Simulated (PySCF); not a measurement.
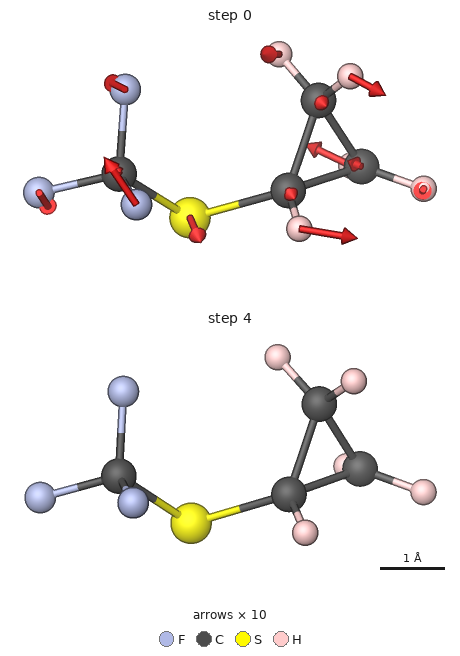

The structure of C$_{4}$H$_{5}$F$_{3}$S before (top) and after (bottom) a relaxation, at one scale. The red arrows give the displacements, magnified 10 times.

Style: ball-and-stick. Shown at a tilt.

The start comes from GFN2-xTB.

These are results of PBE0-D3(BJ)/def2-SVP geometry optimisation, gas phase (PySCF 2.14.0, density-fitted response routines), not measurements. 

**Describe what moved and what it gained.**

Over 4 geometry steps the energy falls by 0.040 eV. The largest force component goes from 0.46 to 0.017 eV/Å. An H atom moves most after the best rigid fit: 0.096 Å. Largest moves by element: H 0.096 Å, F 0.094 Å, S 0.079 Å, C 0.033 Å. Among the contacts that change: C–S 1.801 → 1.783 Å, C–H 1.079 → 1.093 Å, C–S 1.823 → 1.809 Å, C–C 1.498 → 1.503 Å. Bond angles that change, for instance: F–C–S 110.7° → 108.2°, S–C–H 111.9° → 114.1°, C–C–H 120.1° → 118.0°. The run took about 40 core-seconds on a shared host.
